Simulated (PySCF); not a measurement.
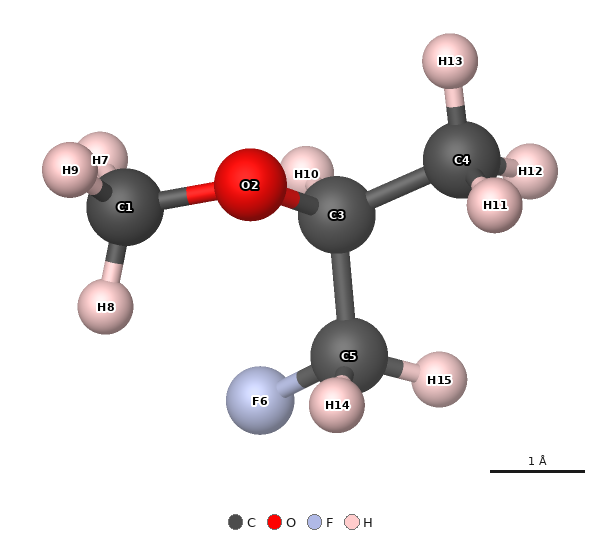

The structure as given in the input (ball-and-stick view, seen at a tilt; atoms are numbered from 1 in the order of the input). Bond lengths as drawn: C–C 1.53 to 1.54 Å, C–F 1.38 Å, C–H 1.09 to 1.10 Å and C–O 1.41 Å.

**Run report: C4H9FO, excited-state calculation**

- system: C4H9FO
- method: TDDFT OPBE/def2-TZVP, vertical, gas phase, core orbitals frozen in the response (PySCF 2.14.0)

The geometry comes from this level: GFN2-xTB. It belongs to a series of runs on one base structure; here: OPBE/def2-TZVP; 1 states; grid level 4.

**Input file**
```
{"job": {"kind": "uv", "xc": "OPBE", "basis": "def2-TZVP", "nstates": 1, "ntriplets": 2, "tda": false, "grid": 4}, "charge": 0, "multiplicity": 1}
C      1.995918    -0.144139     0.385796
O      0.694231    -0.570116     0.712760
C     -0.290044    -0.245035    -0.245330
C     -1.547391    -1.027002     0.121536
C     -0.595523     1.259988    -0.277963
F      0.279409     1.931831    -1.099529
H      2.296435    -0.518421    -0.600101
H      2.085490     0.946533     0.388571
H      2.651128    -0.561546     1.147786
H      0.060244    -0.540482    -1.249438
H     -1.929275    -0.681424     1.078363
H     -2.310762    -0.900713    -0.640560
H     -1.301020    -2.080836     0.210449
H     -0.496621     1.692828     0.721834
H     -1.596632     1.446525    -0.676088
```

The first line tells a small driver script what to run in PySCF; the rest is the geometry in Å.

Run on 1 CPU thread, shared host.

Launch command:
```bash
OMP_NUM_THREADS=1 python <driver script> task.json out
```

**What the program printed**
```
coarse grid: 12096 points
cycle   1  E = -332.7565210610  dE =  4.160e-01  |g| = 7.659e-01  |ddm| = 2.687e+00
cycle   2  E = -332.4788312017  dE =  2.777e-01  |g| = 1.441e+00  |ddm| = 3.515e+00
cycle   3  E = -332.8635226337  dE = -3.847e-01  |g| = 1.789e-01  |ddm| = 2.821e+00
cycle   4  E = -332.8695122203  dE = -5.990e-03  |g| = 6.671e-02  |ddm| = 1.723e-01
cycle   5  E = -332.8703557938  dE = -8.436e-04  |g| = 1.599e-02  |ddm| = 6.328e-02
cycle   6  E = -332.8703876878  dE = -3.189e-05  |g| = 7.817e-03  |ddm| = 1.856e-02
cycle   7  E = -332.8703987681  dE = -1.108e-05  |g| = 9.559e-04  |ddm| = 6.708e-03
cycle   8  E = -332.8703989121  dE = -1.440e-07  |g| = 5.222e-04  |ddm| = 1.379e-03
final grid: 312904 points
cycle   9  E = -332.8572374297  dE = -1.970e-04  |g| = 2.774e-02  |ddm| = 1.078e-01
cycle  10  E = -332.8569144188  dE =  3.230e-04  |g| = 5.119e-02  |ddm| = 6.099e-02
cycle  11  E = -332.8573554168  dE = -4.410e-04  |g| = 4.551e-03  |ddm| = 4.403e-02
cycle  12  E = -332.8573598480  dE = -4.431e-06  |g| = 9.425e-04  |ddm| = 6.439e-03
cycle  13  E = -332.8573600103  dE = -1.622e-07  |g| = 3.119e-04  |ddm| = 1.354e-03
cycle  14  E = -332.8573600271  dE = -1.682e-08  |g| = 9.495e-05  |ddm| = 2.866e-04
cycle  15  E = -332.8573600287  dE = -1.592e-09  |g| = 2.219e-05  |ddm| = 7.862e-05
cycle  16  E = -332.8573600288  dE = -8.856e-11  |g| = 8.971e-06  |ddm| = 2.478e-05
```

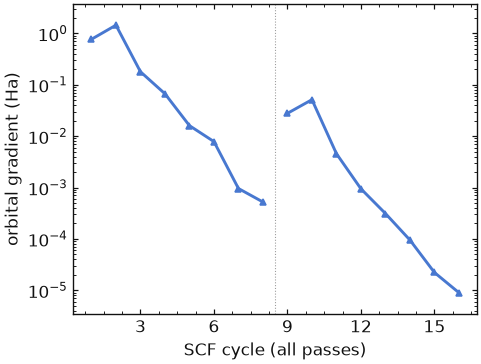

Convergence of the self-consistent field: orbital gradient against the SCF cycle. The dotted line marks the change from a coarse to the final integration grid. The first 8 cycles use a coarse grid, the final grid takes over at cycle 9, and the field converges after 16 cycles in all.

```
converged SCF energy = -332.8573600288

Static polarisability (au): isotropic 55.482, principal 49.413 54.162 62.871

Singlet excitations
state   eV       nm        f      main configurations
  1   6.6006    187.8   0.00458   H->L 0.99

Triplet excitations (Tamm-Dancoff, eV): 6.4920 6.8328
```

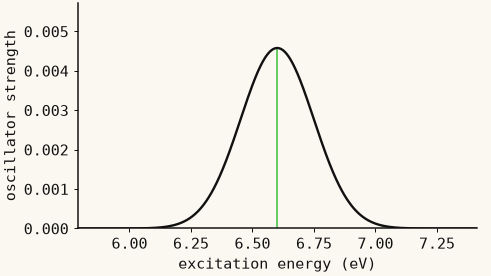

Computed excitations as sticks (degenerate states added up, dark ones marked on the axis), with a Gaussian envelope of 0.35 eV full width at half maximum, scaled to the tallest. Of the 1 states the lowest lies at 6.60 eV (f = 0.005); the strongest line is at 6.60 eV, or 188 nm (f = 0.005).

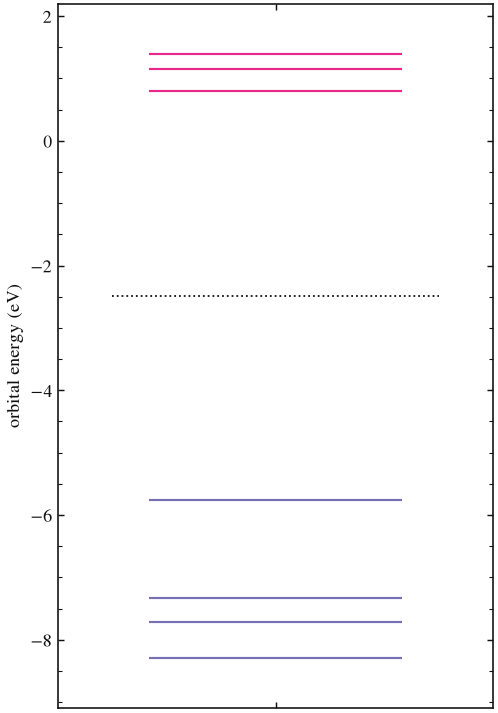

Orbital energies near the frontier; the dotted line parts filled from empty levels, and levels within 0.02 eV of each other stand side by side. Highest filled −5.76 eV, lowest empty 0.79 eV, 6.55 eV apart.

**Results in brief**

```json
{"quantity": "outcome", "value": "converged"}
{"quantity": "total energy", "value": "−332.857360 hartree"}
{"quantity": "HOMO", "value": "−5.76 eV"}
{"quantity": "LUMO", "value": "0.79 eV"}
{"quantity": "dipole moment", "value": "0.82 D"}
{"quantity": "mean polarisability", "value": "55.48 a.u."}
{"quantity": "lowest singlet excitation", "value": "6.60 eV"}
{"quantity": "wall time", "value": "64 s"}
{"quantity": "peak memory", "value": "0.78 GiB"}
```

**Remarks**

Settings chosen away from the usual ones: OPBE/def2-TZVP; 1 states; grid level 4.

Hardware: one thread of Arm Neoverse V1. The machine was shared with other jobs.
